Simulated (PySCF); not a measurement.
# CCSD(T)/6-31G(d) (spherical functions) run of CH3F3Si (methyltrifluorosilane)

Aim: the energy change on altering one bond length of CH3F3Si (methyltrifluorosilane) at CCSD(T)/6-31G* (spherical functions), from 2 runs. The job is set up through a Python script.

The results are computed with PySCF 2.14.0.

1 further run of the same task is left out (set aside as unsound or not needed).

**1. The structure to begin with**

CH3F3Si has 8 atoms, charge 0, and is taken as a singlet. SMILES: `C[Si](F)(F)F`. The coordinates come from a PBE0-D4/def2-TZVP relaxation.

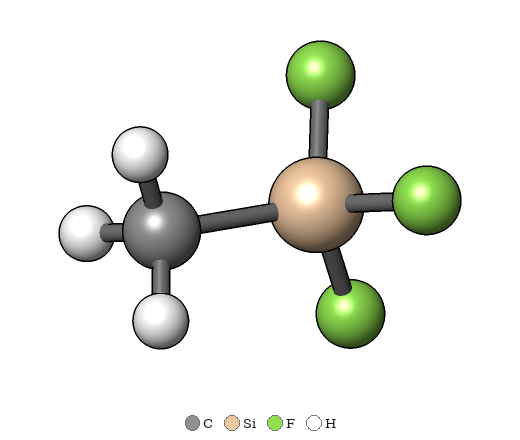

Viewed from a chosen angle; carbon grey, silicon light orange, fluorine green, hydrogen white.

**2. A single-point energy at CCSD(T)/6-31G(d) (spherical functions)**

input.xyz reads:

```xyz
8
CH3F3Si
C     -0.805300    -0.182700     0.524000
Si     0.702800     0.141500    -0.456400
F      1.973400    -0.547200     0.179200
F      0.569400    -0.403000    -1.932400
F      1.014000     1.686000    -0.557800
H     -1.002200    -1.255200     0.579500
H     -0.690300     0.199900     1.540100
H     -1.669800     0.303700     0.067900
```

run.py reads:

```python
# C[Si](F)(F)F
from pyscf import gto, scf, cc

system = gto.M(
    atom='input.xyz',
    verbose=4,
    max_memory=1860,
    basis='6-31g*',
)

mf = scf.RHF(system)
mf.conv_tol = 1e-10
mf.kernel()
if not mf.converged:
    mf = mf.newton().run(mf.mo_coeff, mf.mo_occ)

mycc = cc.CCSD(mf, frozen=9)
mycc.kernel()
e_t = mycc.ccsd_t()
e_tot = mycc.e_tot + e_t
print('E = %.10f Eh' % e_tot)
```

Command:

```bash
OMP_NUM_THREADS=1 python run.py
```

Log:

```text
PySCF version 2.14.0

[INPUT] num. atoms = 8
[INPUT] num. electrons = 50
[INPUT] charge = 0
[INPUT] spin (= nelec alpha-beta = 2S) = 0
[INPUT] symmetry False subgroup None
[INPUT] Mole.unit = angstrom
[INPUT] Symbol           X                Y                Z      unit          X                Y                Z       unit  Magmom
[INPUT]  1 C     -0.805300000000  -0.182700000000   0.524000000000 AA   -1.521796448112  -0.345252962958   0.990216489272 Bohr   0.0
[INPUT]  2 Si     0.702800000000   0.141500000000  -0.456400000000 AA    1.328099520344   0.267396246626  -0.862471003251 Bohr   0.0
[INPUT]  3 F      1.973400000000  -0.547200000000   0.179200000000 AA    3.729185534217  -1.034058135362   0.338638921522 Bohr   0.0
[INPUT]  4 F      0.569400000000  -0.403000000000  -1.932400000000 AA    1.076010055327  -0.761559628200  -3.651706763110 Bohr   0.0
[INPUT]  5 F      1.014000000000   1.686000000000  -0.557800000000 AA    1.916182290309   3.186078246017  -1.054089232282 Bohr   0.0
[INPUT]  6 H     -1.002200000000  -1.255200000000   0.579500000000 AA   -1.893883522039  -2.371984231554   1.095096289185 Bohr   0.0
[INPUT]  7 H     -0.690300000000   0.199900000000   1.540100000000 AA   -1.304477943787   0.377756252301   2.910367204443 Bohr   0.0
[INPUT]  8 H     -1.669800000000   0.303700000000   0.067900000000 AA   -3.155464682799   0.573909824030   0.128312403858 Bohr   0.0

nuclear repulsion = 263.834403655434
number of shells = 38
number of NR pGTOs = 171
number of NR cGTOs = 80
basis = 6-31g*
ecp = {}

******** <class 'pyscf.scf.hf.RHF'> ********
method = RHF
initial guess = minao
damping factor = 0
level_shift factor = 0
DIIS = <class 'pyscf.scf.diis.CDIIS'>
diis_start_cycle = 1
diis_space = 8
diis_damp = 0
SCF conv_tol = 1e-10
SCF conv_tol_grad = None
SCF max_cycles = 50
direct_scf = True
direct_scf_tol = 1e-13
Set gradient conv threshold to 1e-05
Initial guess from minao.
init E= -627.377117144388
  HOMO = -0.407495335771907  LUMO = 0.0830235252479499  gap/eV = 13.34770
cycle= 1 E= -626.959797694358  delta_E= 0.417  |g|= 0.745  |ddm|= 2.37
  HOMO = -0.538794763385805  LUMO = 0.165045111912792  gap/eV = 19.15246
cycle= 2 E= -627.039957909879  delta_E= -0.0802  |g|= 0.415  |ddm|= 0.724
  HOMO = -0.519780044357914  LUMO = 0.181262082529705  gap/eV = 19.07633
cycle= 3 E= -627.067327630384  delta_E= -0.0274  |g|= 0.0439  |ddm|= 0.242
  HOMO = -0.516784410858838  LUMO = 0.186870266334715  gap/eV = 19.14742
cycle= 4 E= -627.067988223346  delta_E= -0.000661  |g|= 0.00734  |ddm|= 0.0585
  HOMO = -0.518893589936208  LUMO = 0.186226777615648  gap/eV = 19.18730
cycle= 5 E= -627.068014321421  delta_E= -2.61e-05  |g|= 0.00162  |ddm|= 0.0139
  HOMO = -0.518911580165327  LUMO = 0.186221168596004  gap/eV = 19.18764
cycle= 6 E= -627.068016122088  delta_E= -1.8e-06  |g|= 0.000346  |ddm|= 0.00424
  HOMO = -0.519001231726968  LUMO = 0.186203495492776  gap/eV = 19.18960
cycle= 7 E= -627.068016198308  delta_E= -7.62e-08  |g|= 7.96e-05  |ddm|= 0.000814
  HOMO = -0.518974512799934  LUMO = 0.186211274918467  gap/eV = 19.18908
cycle= 8 E= -627.068016201746  delta_E= -3.44e-09  |g|= 1.97e-05  |ddm|= 0.000158
  HOMO = -0.518978613076982  LUMO = 0.186209557637965  gap/eV = 19.18915
cycle= 9 E= -627.068016201905  delta_E= -1.6e-10  |g|= 5.36e-06  |ddm|= 3.06e-05
  HOMO = -0.518977341475834  LUMO = 0.186209959948855  gap/eV = 19.18912
cycle= 10 E= -627.068016201919  delta_E= -1.41e-11  |g|= 8.87e-07  |ddm|= 1.06e-05
  HOMO = -0.51897735765685  LUMO = 0.186209967091706  gap/eV = 19.18912
Extra cycle  E= -627.068016201919  delta_E=    0  |g|= 3.38e-07  |ddm|= 1.62e-06
converged SCF energy = -627.068016201919

******** <class 'pyscf.cc.ccsd.CCSD'> ********
CC2 = 0
CCSD nocc = 16, nmo = 71
frozen orbitals 9
max_cycle = 50
direct = 0
conv_tol = 1e-07
conv_tol_normt = 1e-05
diis_space = 6
diis_start_cycle = 0
diis_start_energy_diff = 1e+09
Init t2, MP2 energy = -627.789940547488  E_corr(MP2) -0.721924345568756
Init E_corr(CCSD) = -0.721924345568807
cycle = 1  E_corr(CCSD) = -0.724111705689756  dE = -0.00218736012  norm(t1,t2) = 0.0675804
cycle = 2  E_corr(CCSD) = -0.740566723427374  dE = -0.0164550177  norm(t1,t2) = 0.0179002
cycle = 3  E_corr(CCSD) = -0.741006516439833  dE = -0.000439793012  norm(t1,t2) = 0.00926478
cycle = 4  E_corr(CCSD) = -0.743344844412078  dE = -0.00233832797  norm(t1,t2) = 0.00326315
cycle = 5  E_corr(CCSD) = -0.743323713990666  dE = 2.11304214e-05  norm(t1,t2) = 0.000519857
cycle = 6  E_corr(CCSD) = -0.743271448568926  dE = 5.22654217e-05  norm(t1,t2) = 0.000177195
cycle = 7  E_corr(CCSD) = -0.743269398551579  dE = 2.05001735e-06  norm(t1,t2) = 4.21289e-05
cycle = 8  E_corr(CCSD) = -0.743270708424355  dE = -1.30987278e-06  norm(t1,t2) = 1.36041e-05
cycle = 9  E_corr(CCSD) = -0.743271230243856  dE = -5.21819501e-07  norm(t1,t2) = 4.98821e-06
cycle = 10  E_corr(CCSD) = -0.743271236978874  dE = -6.73501799e-09  norm(t1,t2) = 1.33597e-06
CCSD converged
E(CCSD) = -627.8112874388983  E_corr = -0.7432712369788743
CCSD(T) correction = -0.0135432409129949
E = -627.8248306798 Eh
```

It took 23 s on 1 thread of Intel Xeon Platinum 8259CL at 2.50GHz (Skylake/Cascade Lake), shared host; peak memory 0.36 GiB.

**3. The distorted shape, same level**

input.xyz reads:

```xyz
8

C     -1.821778     0.368259     0.015521
Si    -0.313678     0.692459    -0.964879
F      1.973400    -0.547200     0.179200
F     -0.447078     0.147959    -2.440879
F     -0.002478     2.236959    -1.066279
H     -2.018678    -0.704241     0.071021
H     -1.706778     0.750859     1.031621
H     -2.686278     0.854659    -0.440579
```

job.py reads:

```python
from pyscf import gto, cc

system = gto.M(
    atom='input.xyz',
    basis='6-31g*',
    verbose=3,
    max_memory=1860,
    spin=0,
)

mf = system.RHF()
mf.conv_tol = 1e-10
mf.kernel()
if not mf.converged:
    mf = mf.newton().run(mf.mo_coeff, mf.mo_occ)

mycc = cc.CCSD(mf, frozen=9)
mycc.kernel()
e_t = mycc.ccsd_t()
energy = mycc.e_tot + e_t
print('Final energy', energy)
```

Command:

```bash
OMP_NUM_THREADS=1 python job.py
```

Log:

```text
converged SCF energy = -626.828379567819
E(CCSD) = -627.598279001416  E_corr = -0.7698994335975662
CCSD(T) correction = -0.0219528104300067
Final energy -627.620231811846
```

Wall time 23 s (1 thread of Intel Xeon Platinum 8259CL at 2.50GHz (Skylake/Cascade Lake), shared host); peak memory 0.37 GiB.

**4. What came out**

At CCSD(T)/6-31G* (spherical functions), 9 core orbitals frozen:

| quantity | value |
| --- | --- |
| first shape: total energy | -627.82483 Eh |
| first shape: dipole moment (Hartree–Fock density) | 2.47 D |
| first shape: HOMO energy (Hartree–Fock orbitals) | -14.12 eV |
| first shape: LUMO energy (Hartree–Fock orbitals) | 5.07 eV |
| first shape: HOMO–LUMO gap (Hartree–Fock orbitals) | 19.19 eV |
| first shape: correlation energy (9 core orbitals frozen) | -756.8 mEh |
| first shape: (T) correction | -13.54 mEh |
| first shape: T1 diagnostic | 0.012 |
| distorted shape: total energy | -627.62023 Eh |
| distorted shape: dipole moment (Hartree–Fock density) | 7.64 D |
| distorted shape: HOMO energy (Hartree–Fock orbitals) | -10.99 eV |
| distorted shape: LUMO energy (Hartree–Fock orbitals) | -0.35 eV |
| distorted shape: HOMO–LUMO gap (Hartree–Fock orbitals) | 10.64 eV |
| distorted shape: correlation energy (9 core orbitals frozen) | -791.9 mEh |
| distorted shape: (T) correction | -21.95 mEh |
| distorted shape: T1 diagnostic | 0.032 |
| energy change with the Si2–F3 bond stretched from 1.579 to 2.842 Å | 5.567 eV |

What this shows: With the Si2–F3 bond stretched from 1.579 to 2.842 Å the energy rises by 5.57 eV (537 kJ/mol). The first shape isn't relaxed at this level, so the change isn't measured from a minimum. A restricted reference can't describe the breaking bond well at this length. The triples (first shape) make up 1.8 % of the correlation energy. The T1 diagnostic (distorted shape) of 0.032 is above the customary mark for such species, so a single reference may not serve. The triples (distorted shape) make up 2.8 % of the correlation energy.
